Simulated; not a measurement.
# Electronic density of states of twisted h-SiC/h-AlN monolayer on bilayer, 50.57° by layer

Twisted h-SiC/h-AlN monolayer on bilayer, 50.57°. The cell has 222 atoms, relaxed with the functional used here. A PBE calculation by the program (a plane-wave cutoff of 420 eV and the Γ point alone).

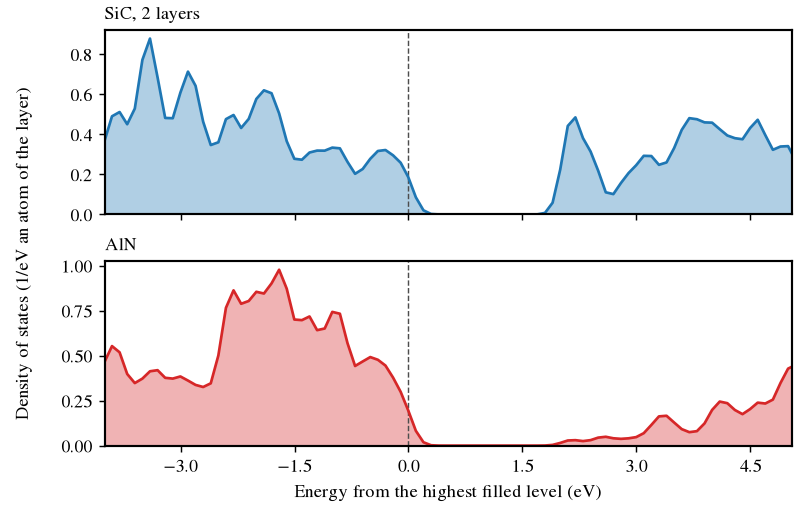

Near the highest filled level the states are shared between the layers. The lowest empty states lie on SiC (97 % of those in the first 0.3 eV). The gap of the stack is 2.0 eV. PBE as a rule gives too small a gap.

Measured cost: 2 min on 8 threads of Arm Neoverse V2, shared host (SCF and DOS, PBE+D3(BJ), AlSi2C2N, 222 atoms, k-mesh 1×1×1, cutoff 420 eV).
